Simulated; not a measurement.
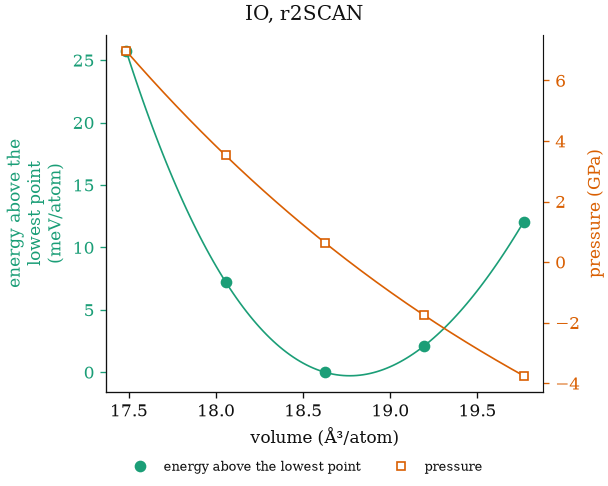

The picture above shows the energy above the lowest point and pressure against volume for IO, space group Fm-3m (No. 225) (one of a set of cubic test structures, which need not be the stable phase).

Calculation (development build): equation of state of a cubic crystal from periodic Kohn-Sham density functional theory without spin, third-order Birch-Murnaghan fit to the free energies; pressure of the converged LAPW basis. Level: r2SCAN.

- structure type: rock salt
- atoms in cell: 2
- space group number: 225
- lattice centring: face-centred primitive
- k mesh: 11×11×11
- occupation method: Fermi–Dirac
- occupation width: 0.1 eV
- datasets: all-electron LAPW
- density tolerance: 1e−09 eV
- bands: 20
- dirac inner shells: no
- nucleus: point
- search for lower states: default

Question: Give the fitted equation-of-state parameters.

Answer: A third-order Birch–Murnaghan fit gives V0 = 18.77 Å³/atom, B0 = 82.6 GPa and B′ = 5.0.

Question: Read off the course of the pressure.

Answer: It falls from 7.0 GPa at volume 17.48 Å³/atom to −3.8 GPa at 19.76 Å³/atom, and changes sign near 18.78 Å³/atom.

Note: cubic model structure, not the ambient form; no spin polarisation, a magnetic state may lie lower.

The computed values:

```tsv
volume (Å³/atom)	energy above the lowest point (meV/atom)	pressure (GPa)
17.48	25.7	7.0
18.05	7.2	3.5
18.62	0.0	0.6
19.19	2.1	-1.8
19.76	12.0	-3.8
```
